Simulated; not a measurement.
# SiBI: what a guessed cell relaxes into, part 2 of 4

Where does this trial cell of SiBI go when cell and atoms are let free?

DFT PBE, scalar-relativistic, plane waves, PAW.

## (3) Coarse relaxation

input.yaml reads:

```yaml
crystal:
  lattice:
    - [3.89515272, 0.0, 0.0]
    - [0.0, 3.89515272, 0.0]
    - [0.0, 0.0, 8.08923969]
  atoms:
    - { symbol: Si, position: [0.5, 0.0, 0.16392] }
    - { symbol: Si, position: [0.0, 0.5, 0.83608] }
    - { symbol: B, position: [0.0, 0.0, 0.0] }
    - { symbol: B, position: [0.5, 0.5, 0.0] }
    - { symbol: I, position: [0.5, 0.0, 0.66297001] }
    - { symbol: I, position: [0.0, 0.5, 0.33702999] }
basis:
  ecutwfc: 420
kpoints:
  mp_grid: { grid: [4, 4, 2] }
hamiltonian:
  xc: pbe
scf:
  occupations: { method: gaussian, width: 0.1 }
  lower_state_search: "off"
output:
  forces: true
  stress: true
  eigenvalues: true
relax:
  adjacent_minimum: "off"
  f_tol: 0.04
  max_steps: 70
  cell: { stress_tol: 0.4 }
```

Command:

```bash
dft run input.yaml --threads 1 --pin off --max-ram 2048MiB --backend cpu --events-out ev --progress --plain --runs-dir out
```

What it wrote:

```text
Warning: RAYON_NUM_THREADS=1 ignored (pool sized by the plan → 1); use --threads N
Engine: dft, aarch64-unknown-linux-gnu
Pseudopotentials: kind: paw
Pseudopotential: Si, paw, valence charge 4, recommended cutoff 420 eV (normal), Si.paw
Pseudopotential: B, paw, valence charge 3, recommended cutoff 420 eV (normal), B.paw
Pseudopotential: I, paw, valence charge 17, recommended cutoff 420 eV (normal), I.paw
Functional definition: PBE
  parameter kappa = 0.804
  parameter beta = 0.06672455060314922
  exchange = pbe_x(kappa = kappa, mu = beta*pi^2/3)
  correlation = pbe_c(beta = beta)
Crystal: 6 atoms, lattice volume = 122.732 Å³
Basis set: ecut = 420 eV, 2419 PW (Γ), exchange–correlation on 54×54×120 points (8 copies of the dense FFT grid, shifted against one another)
Bands: 30, of which v1, the nominal top of the filled ones, is band 24 counted from 1 (23 counted from 0)
Symmetry: 16 space group operations
Space group: P4/nmm (ITA 129), of the structure as read, at distance tolerance 5.0e-5 Å
k-points: 12 of 32
Non-local potential: Si, projectors of the file, l = 0: 2, l = 1: 2, l = 2: 2
Non-local potential: B, projectors of the file, l = 0: 2, l = 1: 2, l = 2: 1
Non-local potential: I, projectors of the file, l = 0: 2, l = 1: 2, l = 2: 2, l = 3: 2
PAW form: soft (Blöchl's): semilocal exchange-correlation on the pseudo side does not see the compensation charge
PAW one-centre angular grid: Si, 110 points (default); XC on 64 Gauss nodes
PAW one-centre angular grid: B, 110 points (default); XC on 64 Gauss nodes
PAW one-centre angular grid: I, 590 points (default); XC on 64 Gauss nodes
Initial density: superposition of atomic densities (neutral atoms: chi_scale 0, normalization atom), corrected by the library's trained network
Initial wavefunctions: pseudopotential atomic-orbital guess
Functional: x = pbe(κ = 0.804, μ = 0.2195149727645171), c = pbe(β = 0.06672455060314922)
SCF iter   1: F=—  HF=-16602.990122 eV  |F-HF|=—  |Δ(HF+E_count)|=         —  Δρ=5.26e-3  dr2=2.10e-1  ethr=1.77e-3  ⟨swp⟩=6.8  Hψ=1683  notcnv=0
preconditioner: auto → Kerker (q_TF=auto, 2.333 Å⁻¹)  [metal: Δε(μ)=0.034 eV  Ē_g=7.721 eV  σ=0.100 eV  W_gap=0.19  n_scr=30 (ndim 8)  ℏωp=17.7 eV  f_vac=0.000  D(μ)=6.97/eV (n_scr^D=56)]
SCF iter   2: F=—  HF=-16602.971790 eV  |F-HF|=—  |Δ(HF+E_count)|=   1.83e-2  Δρ=3.04e-3  dr2=8.78e-2  ethr=4.38e-4  ⟨swp⟩=1.1  Hψ=457  notcnv=0
SCF iter   3: F=—  HF=-16602.959812 eV  |F-HF|=—  |Δ(HF+E_count)|=   1.20e-2  Δρ=1.05e-3  dr2=7.00e-3  ethr=1.83e-4  ⟨swp⟩=2.0  Hψ=414  notcnv=0
SCF iter   4: F=—  HF=-16602.958784 eV  |F-HF|=—  |Δ(HF+E_count)|=   1.03e-3  Δρ=4.61e-4  dr2=1.02e-3  ethr=1.46e-5  ⟨swp⟩=2.6  Hψ=653  notcnv=0
SCF iter   5: F=—  HF=-16602.958705 eV  |F-HF|=—  |Δ(HF+E_count)|=   7.98e-5  Δρ=1.70e-4  dr2=6.93e-5  ethr=2.12e-6  ⟨swp⟩=2.0  Hψ=404  notcnv=0
SCF iter   6: F=—  HF=-16602.958721 eV  |F-HF|=—  |Δ(HF+E_count)|=   1.63e-5  Δρ=3.96e-5  dr2=2.41e-6  ethr=1.44e-7  ⟨swp⟩=3.0  Hψ=667  notcnv=0
SCF iter   7: F=—  HF=-16602.958722 eV  |F-HF|=—  |Δ(HF+E_count)|=   1.43e-6  Δρ=1.23e-5  dr2=2.12e-7  ethr=5.02e-9  ⟨swp⟩=2.0  Hψ=519  notcnv=0
SCF iter   8: F=-16602.958722 eV  HF=-16602.958722 eV  |F-HF|=7.73e-9  |Δ(HF+E_count)|=   2.84e-8  Δρ=3.90e-6  dr2=2.19e-8  ethr=2.08e-10  ⟨swp⟩=8.9  Hψ=1492  notcnv=0
SCF 1 converged in 8 iterations: F = -16602.958722 eV  dr2 = 2.19e-8
relax step   1: F+E_penalty+E_count = -16602.95872231 eV  Δ(F+E_penalty+E_count) = +0.000e0 eV  max|allowed force component| = 1.689e0 eV/Å  Δτ_max = 0.0000 Å  P = -5.939 GPa  Ω = 122.732 Å³  (8 SCF iters, dr2 threshold 1.00e-7 eV, accepted)
Crystal: 6 atoms, lattice volume = 115.984 Å³
Basis set: ecut = 420 eV, 2269 PW (Γ), exchange–correlation on 54×54×120 points (8 copies of the dense FFT grid, shifted against one another)
Initial density: handed on by an earlier stage of this run
Initial wavefunctions: those handed on with the density
SCF iter   1: F=—  HF=-16604.555893 eV  |F-HF|=—  |Δ(HF+E_count)|=         —  Δρ=1.78e-2  dr2=2.52e0  ethr=3.10e-3  ⟨swp⟩=8.7  Hψ=1790  notcnv=0
preconditioner: auto → Resta (q_TF=auto, 2.355 Å⁻¹)  ε∞=6.4  [insulator: Δε(μ)=0.121 eV  Ē_g=7.864 eV  σ=0.100 eV  W_gap=0.61  n_scr=26 (ndim 8)  ℏωp=18.2 eV  f_vac=0.000  D(μ)=3.58/eV (n_scr^D=26)  ε∞_Penn≈6.4]
SCF iter   2: F=—  HF=-16604.304832 eV  |F-HF|=—  |Δ(HF+E_count)|=   2.51e-1  Δρ=8.00e-3  dr2=5.40e-1  ethr=3.10e-3  ⟨swp⟩=1.9  Hψ=482  notcnv=0  defer=7
SCF iter   3: F=—  HF=-16604.255614 eV  |F-HF|=—  |Δ(HF+E_count)|=   4.92e-2  Δρ=2.86e-3  dr2=4.46e-2  ethr=1.12e-3  ⟨swp⟩=2.2  Hψ=446  notcnv=0  defer=11
SCF iter   4: F=—  HF=-16604.252701 eV  |F-HF|=—  |Δ(HF+E_count)|=   2.91e-3  Δρ=5.77e-4  dr2=9.86e-4  ethr=9.28e-5  ⟨swp⟩=1.2  Hψ=454  notcnv=0  defer=10
SCF iter   5: F=—  HF=-16604.252726 eV  |F-HF|=—  |Δ(HF+E_count)|=   2.44e-5  Δρ=2.22e-4  dr2=3.03e-4  ethr=2.05e-6  ⟨swp⟩=2.7  Hψ=557  notcnv=0  defer=10
SCF iter   6: F=—  HF=-16604.252724 eV  |F-HF|=—  |Δ(HF+E_count)|=   1.29e-6  Δρ=5.19e-5  dr2=8.51e-6  ethr=6.32e-7  ⟨swp⟩=1.0  Hψ=348  notcnv=0  defer=10
SCF iter   7: F=-16604.252725 eV  HF=-16604.252726 eV  |F-HF|=2.05e-7  |Δ(HF+E_count)|=   1.19e-6  Δρ=1.11e-5  dr2=3.69e-7  ethr=1.25e-9  ⟨swp⟩=8.1  Hψ=1740  notcnv=0
SCF 2 converged in 7 iterations: F = -16604.252725 eV  dr2 = 3.69e-7
relax step   2: F+E_penalty+E_count = -16604.25272549 eV  Δ(F+E_penalty+E_count) = -1.294e0 eV  max|allowed force component| = 8.110e-1 eV/Å  Δτ_max = 0.1376 Å  P = -3.362 GPa  Ω = 115.984 Å³  energy of the carried Pulay correction = +1.965e-3 eV  (7 SCF iters, dr2 threshold 6.00e-7 eV, accepted)
Crystal: 6 atoms, lattice volume = 109.683 Å³
Basis set: ecut = 420 eV, 2105 PW (Γ), exchange–correlation on 54×54×120 points (8 copies of the dense FFT grid, shifted against one another)
SCF iter   1: F=—  HF=-16605.233857 eV  |F-HF|=—  |Δ(HF+E_count)|=         —  Δρ=2.33e-2  dr2=4.10e0  ethr=3.10e-3  ⟨swp⟩=7.3  Hψ=1706  notcnv=0
preconditioner: auto → Resta (q_TF=auto, 2.377 Å⁻¹)  ε∞=6.1  [insulator: Δε(μ)=0.118 eV  Ē_g=8.290 eV  σ=0.100 eV  W_gap=0.51  n_scr=26 (ndim 8)  ℏωp=18.8 eV  f_vac=0.000  D(μ)=3.38/eV (n_scr^D=26)  ε∞_Penn≈6.1]
SCF iter   2: F=—  HF=-16604.849433 eV  |F-HF|=—  |Δ(HF+E_count)|=   3.84e-1  Δρ=1.14e-2  dr2=1.06e0  ethr=3.10e-3  ⟨swp⟩=2.2  Hψ=505  notcnv=0  defer=5
SCF iter   3: F=—  HF=-16604.743552 eV  |F-HF|=—  |Δ(HF+E_count)|=   1.06e-1  Δρ=5.67e-3  dr2=1.97e-1  ethr=2.21e-3  ⟨swp⟩=2.4  Hψ=466  notcnv=0  defer=8
SCF iter   4: F=—  HF=-16604.737628 eV  |F-HF|=—  |Δ(HF+E_count)|=   5.92e-3  Δρ=2.57e-3  dr2=5.96e-2  ethr=4.11e-4  ⟨swp⟩=1.2  Hψ=458  notcnv=0  defer=9
SCF iter   5: F=—  HF=-16604.734910 eV  |F-HF|=—  |Δ(HF+E_count)|=   2.72e-3  Δρ=1.56e-3  dr2=2.10e-2  ethr=1.24e-4  ⟨swp⟩=1.0  Hψ=348  notcnv=0  defer=9
SCF iter   6: F=—  HF=-16604.733771 eV  |F-HF|=—  |Δ(HF+E_count)|=   1.14e-3  Δρ=7.33e-4  dr2=4.25e-3  ethr=4.38e-5  ⟨swp⟩=1.0  Hψ=348  notcnv=0  defer=9
SCF iter   7: F=—  HF=-16604.733519 eV  |F-HF|=—  |Δ(HF+E_count)|=   2.52e-4  Δρ=1.23e-4  dr2=1.17e-4  ethr=8.85e-6  ⟨swp⟩=1.0  Hψ=348  notcnv=0  defer=9
SCF iter   8: F=—  HF=-16604.733521 eV  |F-HF|=—  |Δ(HF+E_count)|=   2.07e-6  Δρ=1.10e-5  dr2=1.56e-7  ethr=1.25e-9  ⟨swp⟩=9.2  Hψ=1908  notcnv=0
SCF iter   9: F=-16604.733521 eV  HF=-16604.733521 eV  |F-HF|=2.26e-7  |Δ(HF+E_count)|=   4.82e-9  Δρ=5.75e-6  dr2=2.41e-7  ethr=3.24e-10  ⟨swp⟩=3.0  Hψ=1223  notcnv=0
SCF 3 converged in 9 iterations: F = -16604.733521 eV  dr2 = 2.41e-7
relax step   3: F+E_penalty+E_count = -16604.73352101 eV  Δ(F+E_penalty+E_count) = -4.808e-1 eV  max|allowed force component| = 5.517e-1 eV/Å  Δτ_max = 0.1301 Å  P = +2.497 GPa  Ω = 109.683 Å³  energy of the carried Pulay correction = +3.904e-3 eV  (9 SCF iters, dr2 threshold 6.00e-7 eV, accepted)
[... from here on, the SCF cycles and remarks between the steps are left out ...]
relax step   4: F+E_penalty+E_count = -16605.01581847 eV  Δ(F+E_penalty+E_count) = -2.823e-1 eV  max|allowed force component| = 5.651e-1 eV/Å  Δτ_max = 0.0333 Å  P = +0.217 GPa  Ω = 111.632 Å³  energy of the carried Pulay correction = +3.293e-3 eV  (9 SCF iters, dr2 threshold 6.00e-7 eV, accepted)
relax step   5: F+E_penalty+E_count = -16605.18978580 eV  Δ(F+E_penalty+E_count) = -1.740e-1 eV  max|allowed force component| = 9.869e-1 eV/Å  Δτ_max = 0.0818 Å  P = +0.251 GPa  Ω = 108.416 Å³  energy of the carried Pulay correction = +4.306e-3 eV  (6 SCF iters, dr2 threshold 6.00e-7 eV, accepted)
relax step   6: F+E_penalty+E_count = -16605.16112993 eV  Δ(F+E_penalty+E_count) = +2.866e-2 eV  max|allowed force component| = 1.310e0 eV/Å  Δτ_max = 0.1546 Å  P = +3.459 GPa  Ω = 111.531 Å³  energy of the carried Pulay correction = +3.324e-3 eV  (7 SCF iters, dr2 threshold 6.00e-7 eV, rejected (line search))
relax step   7: F+E_penalty+E_count = -16605.28307294 eV  Δ(F+E_penalty+E_count) = -9.329e-2 eV  max|allowed force component| = 6.687e-2 eV/Å  Δτ_max = 0.0681 Å  P = +0.300 GPa  Ω = 111.304 Å³  energy of the carried Pulay correction = +3.395e-3 eV  (8 SCF iters, accepted)
relax step   8: F+E_penalty+E_count = -16605.28770719 eV  Δ(F+E_penalty+E_count) = -4.634e-3 eV  max|allowed force component| = 4.131e-2 eV/Å  Δτ_max = 0.0363 Å  P = +0.375 GPa  Ω = 112.380 Å³  energy of the carried Pulay correction = +3.061e-3 eV  (6 SCF iters, dr2 threshold 6.00e-7 eV, accepted)
relax step   9: F+E_penalty+E_count = -16605.28809368 eV  Δ(F+E_penalty+E_count) = -3.865e-4 eV  max|allowed force component| = 2.326e-2 eV/Å  Δτ_max = 0.0015 Å  P = +0.037 GPa  Ω = 112.808 Å³  energy of the carried Pulay correction = +2.929e-3 eV  (6 SCF iters, dr2 threshold 1.07e-7 eV, accepted)
relax step  10: F+E_penalty+E_count = -16605.33840876 eV  Δ(F+E_penalty+E_count) = -5.032e-2 eV  max|allowed force component| = 2.286e-2 eV/Å  Δτ_max = 0.0000 Å  P = +0.586 GPa  Ω = 112.808 Å³  stress off target by 1.82e0 GPa  SCF on the basis re-selected at this cell (its energy is not comparable with the rows above)  (6 SCF iters)
relax step  11: F+E_penalty+E_count = -16605.35567394 eV  Δ(F+E_penalty+E_count) = -1.727e-2 eV  max|allowed force component| = 5.499e-2 eV/Å  Δτ_max = 0.0289 Å  P = +0.105 GPa  Ω = 115.173 Å³  energy of the carried Pulay correction = -8.457e-4 eV  (6 SCF iters, dr2 threshold 6.00e-7 eV, accepted)
relax step  12: F+E_penalty+E_count = -16605.36247193 eV  Δ(F+E_penalty+E_count) = -6.798e-3 eV  max|allowed force component| = 5.036e-2 eV/Å  Δτ_max = 0.0612 Å  P = +0.206 GPa  Ω = 117.162 Å³  energy of the carried Pulay correction = -1.544e-3 eV  (6 SCF iters, dr2 threshold 1.89e-7 eV, accepted)
relax step  13: F+E_penalty+E_count = -16605.36354462 eV  Δ(F+E_penalty+E_count) = -1.073e-3 eV  max|allowed force component| = 3.892e-2 eV/Å  Δτ_max = 0.0204 Å  P = +0.053 GPa  Ω = 118.651 Å³  energy of the carried Pulay correction = -2.057e-3 eV  (6 SCF iters, dr2 threshold 1.59e-7 eV, accepted)
iter 1 solved again at ethr=3.98e-7 eV; its pass at ethr=3.10e-3 eV (dr2=1.91e-4 eV) is discarded
SCF iter   1: F=—  HF=-16605.355408 eV  |F-HF|=—  |Δ(HF+E_count)|=         —  Δρ=7.28e-4  dr2=2.14e-5  ethr=3.98e-7  ⟨swp⟩=3.2  Hψ=2569  notcnv=0
preconditioner: auto → LDOS  [metal: Δε(μ)=0.090 eV  Ē_g=8.703 eV  σ=0.100 eV  W_gap=0.45  n_scr=26 (ndim 8)  ℏωp=18.0 eV  f_vac=0.034  D(μ)=2.21/eV (n_scr^D=6)  β→1.0]
SCF iter   2: F=—  HF=-16605.366575 eV  |F-HF|=—  |Δ(HF+E_count)|=   1.12e-2  Δρ=4.63e-5  dr2=3.16e-5  ethr=4.46e-8  ⟨swp⟩=2.4  Hψ=539  notcnv=0
SCF iter   3: F=—  HF=-16605.366568 eV  |F-HF|=—  |Δ(HF+E_count)|=   6.85e-6  Δρ=3.39e-5  dr2=7.88e-6  ethr=4.46e-8  ⟨swp⟩=2.3  Hψ=520  notcnv=0
SCF iter   4: F=—  HF=-16605.366564 eV  |F-HF|=—  |Δ(HF+E_count)|=   4.10e-6  Δρ=7.58e-6  dr2=1.71e-7  ethr=1.64e-8  ⟨swp⟩=1.9  Hψ=400  notcnv=0
SCF iter   5: F=—  HF=-16605.366566 eV  |F-HF|=—  |Δ(HF+E_count)|=   2.91e-6  Δρ=2.47e-6  dr2=1.25e-8  ethr=3.56e-10  ⟨swp⟩=2.2  Hψ=484  notcnv=0
SCF iter   6: F=-16605.366567 eV  HF=-16605.366567 eV  |F-HF|=1.53e-10  |Δ(HF+E_count)|=   2.57e-8  Δρ=5.26e-7  dr2=5.05e-10  ethr=8.00e-12  ⟨swp⟩=5.7  Hψ=1364  notcnv=0
SCF 14 converged in 6 iterations: F = -16605.366567 eV  dr2 = 5.05e-10
relax step  14: F+E_penalty+E_count = -16605.36656651 eV  Δ(F+E_penalty+E_count) = -3.022e-3 eV  max|allowed force component| = 3.758e-2 eV/Å  Δτ_max = 0.0000 Å  P = +0.077 GPa  Ω = 118.651 Å³  stress off target by 1.98e-1 GPa  SCF on the basis re-selected at this cell (its energy is not comparable with the rows above)  (6 SCF iters)
basis re-selected at this cell: Δ(F+E_penalty+E_count) = -3.022e-3 eV, ΔP = +0.024 GPa vs the last step (what re-selecting the basis moved, of the pressure what is left beyond the Pulay correction that the steps carried, after the strain that the cell walked since its last selection, with what the two solves' SCF thresholds leave and, on support functions, any second-order correction that the steps lacked; it is no measure of the basis error at this ecutwfc). This SCF's stress stands 1.98e-1 GPa from its target on what of the cell is left free (relax.cell.stress_tol is 4.00e-1 GPa) and its largest allowed force component is 3.76e-2 eV/Å (relax.f_tol is 4.00e-2 eV/Å): within both
SCF converged after 6 iterations
Free energy (F): -16605.366567 eV
Harris-Foulkes:  -16605.366567 eV  (|F-HF|=1.53e-10)
Internal energy: -16605.355503 eV  (E = F + TS)
E sigma→0 (E₀):  -16605.361035 eV
Entropy (-TS):   -0.011064 eV (-1.844 meV/atom)
Fermi energy:    8.367465 eV
--- Per-component energies (eV) ---
  E_band       = -665.331267
  E_kinetic    = 549.934458
  E_local      = -4018.595153  (includes V_loc(G=0)·N_el)
  E_nonlocal   = -109.001328
  E_hartree    = 2087.461149
  E_xc         = -429.453666
  E_vxc        = -425.371443  (∫ρ·V_xc dr)
  E_paw        = -10811.225622  (= ΣΔE_a)
  E_vpaw       = -837.220858  (= ΣTr[D̂ρ^β])
  E_aug_tail   = -0.000069  (compensation charges beyond the density's cutoff)
  E_ewald      = -3874.475273
  E_smearing   = -0.011064  (= −TS)
  E_closure    = 0.000000  (closes the sum)
  Σ components = -16605.366567   (vs F -16605.366567, Δ=0.00e0)
--- Forces (eV/Å), atoms counted from 1 ---
  atom   1  Si     0.00000000    -0.00000000     0.03758146
  atom   2  Si    -0.00000000     0.00000000    -0.03758146
  atom   3  B      0.00000000    -0.00000000    -0.00000000
  atom   4  B     -0.00000000     0.00000000     0.00000000
  atom   5  I      0.00000000     0.00000000     0.00803582
  atom   6  I     -0.00000000    -0.00000000    -0.00803582
  max |Σ_I F_I| component: 1.73e-18 eV/Å
--- Stress (GPa, compression-positive) ---
        0.016455       0.000000       0.000000
        0.000000       0.016455      -0.000000
        0.000000      -0.000000       0.198143
  P = ⅓ Tr σ = 0.0770 GPa (0.770 kbar)
--- Band table (eV; the first three rows and the last of 12) ---
  k-point 0: bands = ["-37.1005", "-37.1005", "-37.0812", "-37.0812", "-37.0631", "-37.0631", "-37.0630", "-37.0630", "-37.0629", "-37.0628", "-6.1113", "-5.7930", "-4.5058", "-0.3717", "3.0367", "4.7424", "4.7424", "5.6281", "7.1321", "7.6681", "7.6681", "7.8534", "7.8534", "8.0587", "9.6385", "10.1631", "11.2352", "11.2352", "11.4388", "13.5950"]
  k-point 1: bands = ["-37.1005", "-37.1005", "-37.0812", "-37.0812", "-37.0631", "-37.0631", "-37.0630", "-37.0630", "-37.0629", "-37.0628", "-6.0320", "-5.9040", "-4.4530", "-0.4771", "3.6230", "4.7176", "4.7434", "4.7434", "7.1322", "7.5755", "7.5755", "7.9632", "7.9632", "8.9527", "9.6376", "9.8664", "11.0923", "11.1893", "11.1893", "13.8018"]
  k-point 2: bands = ["-37.0951", "-37.0951", "-37.0830", "-37.0830", "-37.0649", "-37.0648", "-37.0629", "-37.0629", "-37.0605", "-37.0605", "-5.5327", "-5.2831", "-3.9130", "-0.2091", "1.9113", "3.4078", "4.2289", "4.6430", "5.4503", "6.2529", "7.1483", "8.1438", "8.2946", "8.8176", "9.0790", "10.1226", "10.1946", "11.8198", "13.6537", "13.7496"]
  k-point 11: bands = ["-37.0884", "-37.0884", "-37.0774", "-37.0774", "-37.0665", "-37.0665", "-37.0663", "-37.0663", "-37.0548", "-37.0548", "-3.5536", "-3.5536", "0.1208", "0.1208", "0.8300", "0.8300", "3.1627", "3.1627", "4.0885", "4.0885", "5.6945", "5.6945", "5.7678", "5.7678", "6.5651", "6.5651", "12.2160", "12.2160", "12.2782", "12.2782"]
--- Relaxed structure (12 steps of the walk, 11 accepted, 2 SCFs on fresh bases) ---
  F+E_penalty+E_count = -16605.36656651 eV   max|allowed force component| = 3.758e-2 eV/Å   (the final SCF, on the basis selected at the relaxed cell)
  cell:  # Å, volume = 118.6508 Å³
    - [3.3704546303567855, -2.2454482751502584e-33, 0.0]
    - [-4.339942044408063e-34, 3.370454630356785, 0.0]
    - [0.0, 0.0, 10.44464309496612]
  atoms:
    - { symbol: Si, position: [0.49999999999999994, 5.150445103480717e-37, 0.1253721701765487] }
    - { symbol: Si, position: [7.68060126056566e-35, 0.5000000000000001, 0.8746278298234514] }
    - { symbol: B, position: [-1.4356865725952574e-35, -6.438056379350931e-36, -2.8593102977218617e-19] }
    - { symbol: B, position: [0.49999999999999994, 0.5000000000000001, -2.859310297721866e-19] }
    - { symbol: I, position: [0.49999999999999994, -2.5752225517403586e-36, 0.6829416559514268] }
    - { symbol: I, position: [-4.757723664340337e-35, 0.5000000000000001, 0.31705834404857347] }
```

Run time: 40 s. Hardware: 1 thread of Arm Neoverse V2, shared host; peak memory 0.38 GiB.

Relaxation path:

| step | energy from step 1 (eV/cell) | largest force component (eV/Å) | pressure (GPa) | volume (Å³) |
| --- | --- | --- | --- | --- |
| 1 | 0.0000 | 1.6894 | -5.94 | 122.73 |
| 2 | -1.2940 | 0.8110 | -3.36 | 115.98 |
| 3 | -1.7748 | 0.5517 | 2.50 | 109.68 |
| 4 | -2.0571 | 0.5651 | 0.22 | 111.63 |
| 5 | -2.2311 | 0.9869 | 0.25 | 108.42 |
| 6 | -2.2024 | 1.3103 | 3.46 | 111.53 |
| 7 | -2.3244 | 0.0669 | 0.30 | 111.30 |
| 8 | -2.3290 | 0.0413 | 0.37 | 112.38 |
| 9 | -2.3294 | 0.0233 | 0.04 | 112.81 |
| 10 | -2.3797 | 0.0229 | 0.59 | 112.81 |
| 11 | -2.3970 | 0.0550 | 0.10 | 115.17 |
| 12 | -2.4038 | 0.0504 | 0.21 | 117.16 |
| 13 | -2.4048 | 0.0389 | 0.05 | 118.65 |
| 14 | -2.4078 | 0.0376 | 0.08 | 118.65 |

Step 1 is the start. Steps 10, 14 each repeat the geometry before them on a plane-wave basis chosen anew, so the energy can jump there without any move. Step 6 was tried and not accepted.

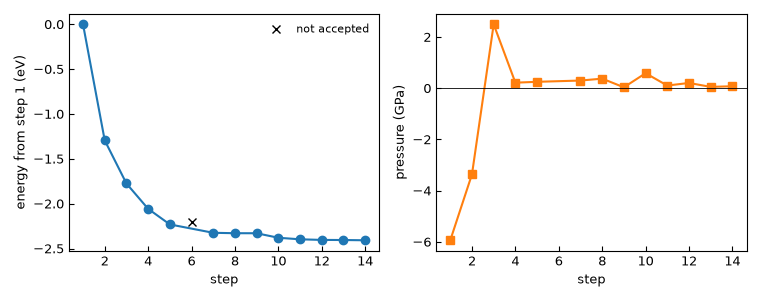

Energy and pressure along the relaxation.

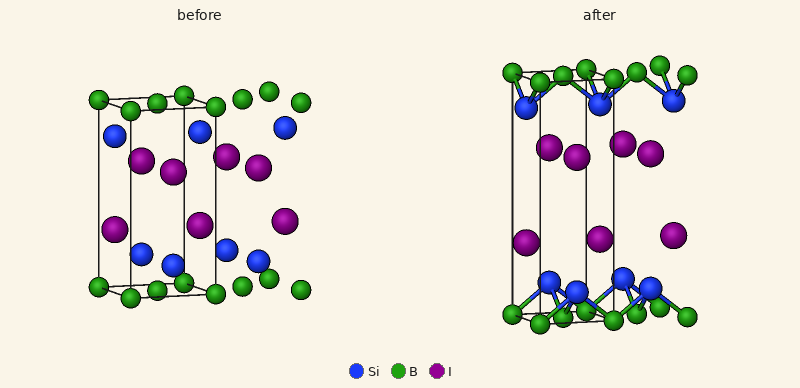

Before and after, at one scale.

|  | before | after | change |
| --- | --- | --- | --- |
| a (Å) | 3.895 | 3.370 | -13.5 % |
| b (Å) | 3.895 | 3.370 | -13.5 % |
| c (Å) | 8.089 | 10.445 | +29.1 % |
| volume (Å³/atom) | 20.46 | 19.78 | -3.3 % |
| shortest distance (Å) | 2.356 | 2.134 | -9.4 % |
| space group (0.01 Å) | P4/nmm | P4/nmm | same |

Forces and stress were held to the start's 16 operations: a distortion of lower symmetry was not tested.

## (4) Another rough relaxation

The end of the coarse run is made exact in the group found at a tolerance of 0.06 Å and reduced to its primitive cell.

input.yaml reads:

```yaml
crystal:
  lattice:
    - [3.3704546304, 0.0, 0.0]
    - [0.0, 3.3704546304, 0.0]
    - [0.0, 0.0, 10.444643095]
  atoms:
    - { symbol: Si, position: [0.5, 0.0, 0.1253721702] }
    - { symbol: Si, position: [0.0, 0.5, 0.8746278298] }
    - { symbol: B, position: [0.0, 0.0, 0.0] }
    - { symbol: B, position: [0.5, 0.5, 0.0] }
    - { symbol: I, position: [0.5, 0.0, 0.682941656] }
    - { symbol: I, position: [0.0, 0.5, 0.317058344] }
basis:
  ecutwfc: 420
kpoints:
  mp_grid: { grid: [6, 6, 2] }
hamiltonian:
  xc: pbe
scf:
  occupations: { method: gaussian, width: 0.1 }
  lower_state_search: "off"
output:
  forces: true
  stress: true
  eigenvalues: true
relax:
  adjacent_minimum: "off"
  f_tol: 0.04
  max_steps: 70
  cell: { stress_tol: 0.4 }
```

Command:

```bash
dft run input.yaml --threads 1 --pin off --max-ram 2048MiB --backend cpu --events-out ev --progress --plain --runs-dir out
```

What it wrote, shortened:

```text
[...]
relax step   4: F+E_penalty+E_count = -16605.44038785 eV  Δ(F+E_penalty+E_count) = -5.019e-4 eV  max|allowed force component| = 3.733e-2 eV/Å  Δτ_max = 0.0000 Å  P = -0.134 GPa  Ω = 120.186 Å³  stress off target by 3.65e-1 GPa  SCF on the basis re-selected at this cell (its energy is not [...]
SCF converged after 4 iterations
Free energy (F): -16605.440388 eV
[...]
E sigma→0 (E₀):  -16605.435251 eV
[...]
    - { symbol: Si, position: [-1.5297268531025362e-34, 0.49999999999999994, 0.87646132173814] }
    - { symbol: B, position: [9.52359130336209e-35, 6.434446986835036e-85, 9.219702037062453e-36] }
    - { symbol: B, position: [0.49999999999999994, 0.49999999999999994, -3.687880814824981e-35] }
    - { symbol: I, position: [0.49999999999999994, -1.0691058840368783e-50, 0.6893393892124027] }
    - { symbol: I, position: [1.3273505379060913e-34, 0.49999999999999994, 0.3106606107875973] }
```

It took 17 s on 1 thread of Arm Neoverse V2, shared host; peak memory 0.39 GiB.

(Continued in part 3 of 4.)
